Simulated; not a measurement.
# C₂H₆NSi+: two torsions, part 2 of 2

A grid of calculations on C2H6NSi, SMILES [CH2+][SiH]=CN, charge +1, to see where the energy is lowest and how it rises around there.

RKS PBE-D4/def2-SVP.

**5. The run at (−100°, −100°)**

The input, input.yaml:

```yaml
crystal:
  periodic: [false, false, false]
  atoms:
    - { symbol: C, position_ang: [-0.247946, 2.012804, -0.817326] }
    - { symbol: Si, position_ang: [0.215183, 0.342057, -0.907873] }
    - { symbol: C, position_ang: [-0.081694, -0.566632, 0.683166] }
    - { symbol: "N", position_ang: [0.780918, -0.875022, 1.621165] }
    - { symbol: H, position_ang: [-0.146632, 2.713569, -1.663156] }
    - { symbol: H, position_ang: [-0.668734, 2.442303, 0.107717] }
    - { symbol: H, position_ang: [0.793775, -0.432575, -2.036715] }
    - { symbol: H, position_ang: [-1.1206, -0.897175, 0.877025] }
    - { symbol: H, position_ang: [1.197675, -1.81257, 1.703358] }
    - { symbol: H, position_ang: [1.086058, -0.189892, 2.326383] }
total_charge: 1
basis:
  gaussian: { orbitals: def2-SVP }
hamiltonian:
  xc: pbe
  dispersion: d4
output:
  forces: true
```

Run with:

```sh
$ dft run input.yaml --threads 1 --pin off --max-ram 2560MiB --backend cpu --events-out ev --progress --plain --runs-dir out
```

What it wrote:

```text
Warning: RAYON_NUM_THREADS=1 ignored (pool sized by the plan → 1); use --threads N
Engine: dft, x86_64-unknown-linux-gnu
Functional definition: PBE
  parameter kappa = 0.804
  parameter beta = 0.06672455060314922
  exchange = pbe_x(kappa = kappa, mu = beta*pi^2/3)
  correlation = pbe_c(beta = beta)
1032 factors; their error is unknown
mean field evaluation 1: about -11489.3397 eV, gradient 9.8e1 eV
mean field evaluation 2: about -11408.0299 eV, gradient 1.7e2 eV
mean field evaluation 4: about -11493.4725 eV, gradient 6.8e1 eV
mean field evaluation 8: about -11513.6257 eV, gradient 5.9e0 eV
mean field evaluation 16: about -11513.6968 eV, gradient 1.5e-1 eV
mean field evaluation 32: about -11513.2731 eV, gradient 4.6e-2 eV
mean field -11513.69688884 eV, -423.1205564008 hartree, gradient 1.5e-5 eV, S^2 0.000000; 2 other end points of the search recorded, 0 dependent functions left out
the calculation of the forces begins
reference -11513.69692340 eV, -423.1205576708 hartree; 19, 19 occupied and 71, 71 virtual orbitals, 1032 factors
Total energy: -11513.86084434 eV, -423.1265816542 hartree
Atom 0 at    -0.247946     2.012804    -0.817326 Å, force    -0.500460     0.365342    -0.624815 eV/Å
Atom 1 at     0.215183     0.342057    -0.907873 Å, force    -0.230978     0.995232     0.219074 eV/Å
Atom 2 at    -0.081694    -0.566632     0.683166 Å, force    -2.210932     0.748103    -0.834778 eV/Å
Atom 3 at     0.780918    -0.875022     1.621165 Å, force     2.395306    -0.887424     1.462189 eV/Å
Atom 4 at    -0.146632     2.713569    -1.663156 Å, force     0.249150     0.128817     0.076246 eV/Å
Atom 5 at    -0.668734     2.442303     0.107717 Å, force    -0.040361    -0.053192    -0.023234 eV/Å
Atom 6 at     0.793775    -0.432575    -2.036715 Å, force     0.445508    -0.037609     0.126059 eV/Å
Atom 7 at    -1.120600    -0.897175     0.877025 Å, force    -0.309994    -1.137207    -0.601586 eV/Å
Atom 8 at     1.197675    -1.812570     1.703358 Å, force    -1.071284    -0.580605     1.109753 eV/Å
Atom 9 at     1.086058    -0.189892     2.326383 Å, force     1.274046     0.458544    -0.908907 eV/Å
Dipole moment:     0.167462    -0.362172     0.379636 e Å
```

It took 3 s on 1 thread of AMD EPYC 9R14 (Zen 4), shared host; peak memory 0.18 GiB.

Energy on the map's scale: 301 kJ/mol.

**6. Grid point (−180°, 0°)**

The input, input.yaml:

```yaml
crystal:
  periodic: [false, false, false]
  atoms:
    - { symbol: C, position_ang: [-0.247946, 2.012804, -0.817326] }
    - { symbol: Si, position_ang: [0.215183, 0.342057, -0.907873] }
    - { symbol: C, position_ang: [-0.081694, -0.566632, 0.683166] }
    - { symbol: "N", position_ang: [0.15201, -1.826637, 0.96032] }
    - { symbol: H, position_ang: [-0.146632, 2.713569, -1.663156] }
    - { symbol: H, position_ang: [-0.668734, 2.442303, 0.107717] }
    - { symbol: H, position_ang: [0.793775, -0.432575, -2.036715] }
    - { symbol: H, position_ang: [-0.512976, 0.022521, 1.515669] }
    - { symbol: H, position_ang: [0.551386, -2.479852, 0.27239] }
    - { symbol: H, position_ang: [-0.053713, -2.22738, 1.886025] }
total_charge: 1
basis:
  gaussian: { orbitals: def2-SVP }
hamiltonian:
  xc: pbe
  dispersion: d4
output:
  forces: true
```

Run with:

```sh
$ dft run input.yaml --threads 1 --pin off --max-ram 2560MiB --backend cpu --events-out ev --progress --plain --runs-dir out
```

What it wrote:

```text
Warning: RAYON_NUM_THREADS=1 ignored (pool sized by the plan → 1); use --threads N
[... 6 set-up lines as earlier in the session ...]
1032 factors; their error is unknown
mean field evaluation 1: about -11496.5840 eV, gradient 8.9e1 eV
mean field evaluation 2: about -11458.4535 eV, gradient 1.3e2 eV
mean field evaluation 4: about -11506.0004 eV, gradient 5.4e1 eV
mean field evaluation 8: about -11516.8808 eV, gradient 5.4e-1 eV
mean field evaluation 16: about -11516.8194 eV, gradient 4.4e-4 eV
mean field -11516.81941911 eV, -423.2353072718 hartree, gradient 1.0e-5 eV, S^2 0.000000; 0 other end points of the search recorded, 0 dependent functions left out
the calculation of the forces begins
reference -11516.81945196 eV, -423.2353084787 hartree; 19, 19 occupied and 71, 71 virtual orbitals, 1032 factors
Total energy: -11516.98259268 eV, -423.2413037898 hartree
Atom 0 at    -0.247946     2.012804    -0.817326 Å, force    -0.000372    -0.000511     0.000453 eV/Å
Atom 1 at     0.215183     0.342057    -0.907873 Å, force    -0.000345     0.000786     0.000956 eV/Å
Atom 2 at    -0.081694    -0.566632     0.683166 Å, force    -0.000294     0.000764    -0.001020 eV/Å
Atom 3 at     0.152010    -1.826637     0.960320 Å, force     0.000350    -0.000755     0.000658 eV/Å
Atom 4 at    -0.146632     2.713569    -1.663156 Å, force     0.000314    -0.000175    -0.000071 eV/Å
Atom 5 at    -0.668734     2.442303     0.107717 Å, force    -0.000105     0.000553    -0.000214 eV/Å
Atom 6 at     0.793775    -0.432575    -2.036715 Å, force     0.000242    -0.000476    -0.000790 eV/Å
Atom 7 at    -0.512976     0.022521     1.515669 Å, force     0.000330     0.000009     0.000155 eV/Å
Atom 8 at     0.551386    -2.479852     0.272390 Å, force     0.000133    -0.000021     0.000090 eV/Å
Atom 9 at    -0.053713    -2.227380     1.886025 Å, force    -0.000252    -0.000173    -0.000217 eV/Å
Dipole moment:     0.025355    -0.657625     0.433473 e Å
```

It took 1.4 s on 1 thread of AMD EPYC 9R14 (Zen 4), shared host; peak memory 0.13 GiB.

On the map this point reads 0 kJ/mol.

**7. The map**

265 points were computed, 59 more follow by symmetry. Energies in kJ/mol, from the relaxed molecule at the same level; the table lists every other line.

```
dihedral Si2–C3–N4–H9 (°) ↓, dihedral C1–Si2–C3–N4 (°) →  −180  −140  −100  −60  −20   20   60  100  140
                                                     140    57    77   122   92   66   77  108  126   80
                                                     100   204   227   293  253  210  222  273  301  235
                                                      60   124   150   206  184  144  130  164  200  145
                                                      20    15    35    74   56   32   25   48   72   34
                                                     −20    15    34    72   48   25   32   56   74   35
                                                     −60   124   145   200  164  131  144  184  206  150
                                                    −100   204   235   301  273  222  210  253  293  227
                                                    −140    57    80   126  108   77   66   92  122   77
                                                    −180     0    19    55   36   14   14   36   55   19
```

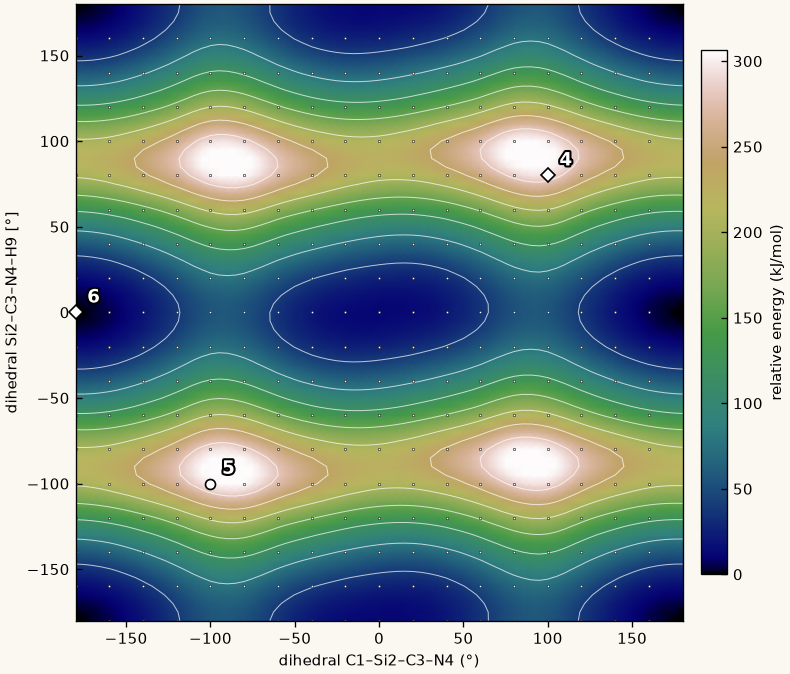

The map; numbers mark the steps of this session that print a point's run. In the figure: a smooth colour map, dots at the grid points.

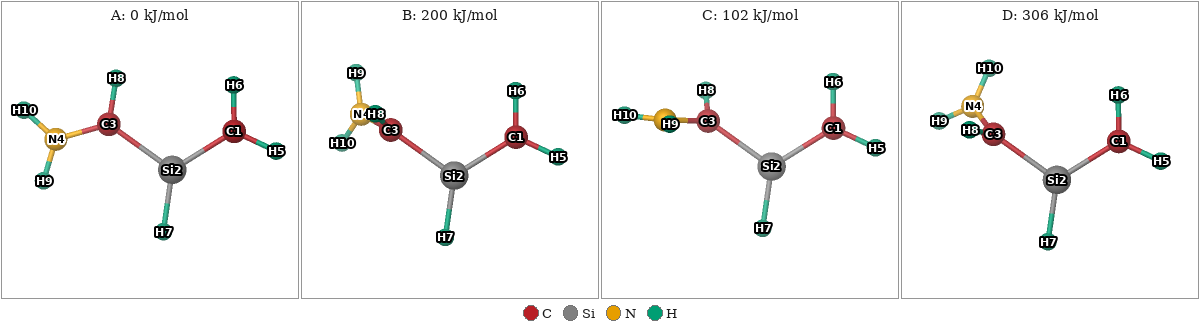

Structures on the grid, at one scale: A at (−180°, 0°); B at (100°, −120°); C at (−120°, 40°); D at (80°, 100°).

The largest force on an atom (eV/Å) at each point:

| dihedral Si2–C3–N4–H9 (°) ↓, dihedral C1–Si2–C3–N4 (°) → | −180 | −140 | −100 | −60 | −20 | 20 | 60 | 100 | 140 |
| --- | --- | --- | --- | --- | --- | --- | --- | --- | --- |
| 140 | 1.02 | 1.35 | 1.58 | 1.16 | 1.07 | 1.21 | 1.46 | 1.67 | 1.03 |
| 100 | 3.00 | 2.89 | 2.56 | 2.99 | 3.06 | 3.08 | 2.88 | 2.94 | 3.09 |
| 60 | 1.87 | 1.81 | 1.56 | 1.94 | 1.86 | 2.00 | 1.92 | 2.12 | 1.79 |
| 20 | 0.53 | 0.56 | 1.71 | 1.23 | 0.69 | 0.52 | 0.92 | 1.63 | 0.80 |
| −20 | 0.53 | 0.80 | 1.63 | 0.92 | 0.52 | 0.69 | 1.23 | 1.71 | 0.56 |
| −60 | 1.87 | 1.79 | 2.12 | 1.92 | 2.00 | 1.86 | 1.94 | 1.56 | 1.81 |
| −100 | 3.00 | 3.09 | 2.94 | 2.88 | 3.08 | 3.06 | 2.99 | 2.56 | 2.89 |
| −140 | 1.01 | 1.03 | 1.67 | 1.46 | 1.21 | 1.07 | 1.16 | 1.58 | 1.34 |
| −180 | 0.11 | 0.47 | 1.67 | 1.09 | 0.42 | 0.42 | 1.09 | 1.67 | 0.47 |

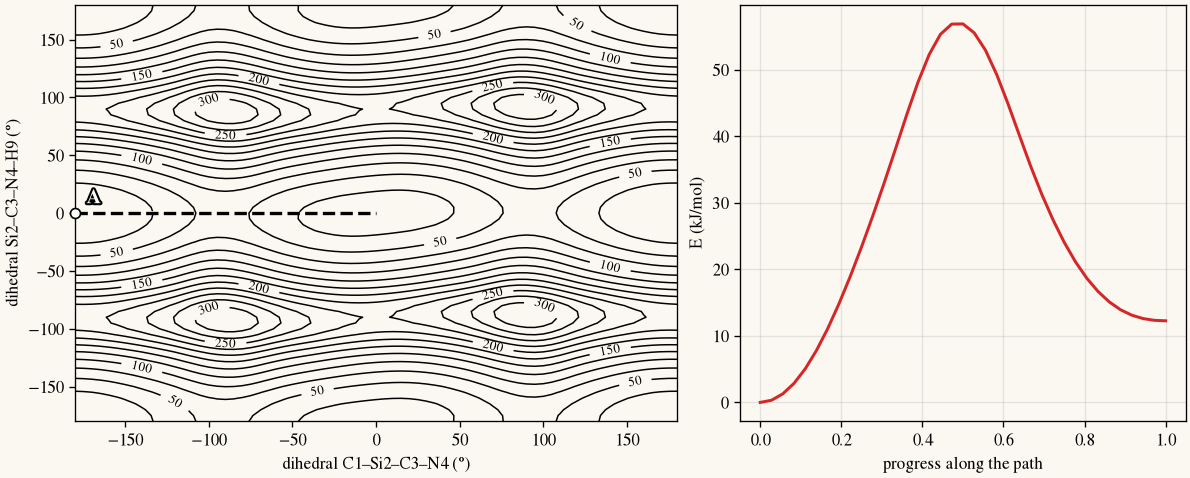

The easiest path on the interpolated surface, from A. In the figure: contour lines labelled in kJ/mol, a line along the lowest path, the energy along the path at the right. Between grid points the surface is interpolated.

**8. Outcome**

What follows sums up all 2 parts.

| quantity | value |
| --- | --- |
| lowest point | (−180°, 0°), 0 kJ/mol |
| highest computed point | (80°, 100°), 306 kJ/mol above the lowest |
| largest force on an atom (eV/Å) | 0.00 at (−180°, 0°) to 3.10 at (0°, 100°); 0.00 at the lowest point |
| time for the whole task | 7.8 min on 1 thread, shared host |

In words: The lowest computed point is at (−180°, 0°), which is the relaxed molecule at the same level itself; the map holds 2 wells of about this depth. There is a further well near (0°, 0°) (12 kJ/mol above the lowest at that grid point). The highest computed point, (80°, 100°), lies 306 kJ/mol above the lowest. On the interpolated surface the easiest way out of the lowest well to the well at (0°, 0°) passes a barrier of about 57 kJ/mol. Round the minimum the two coordinates are nearly uncoupled.
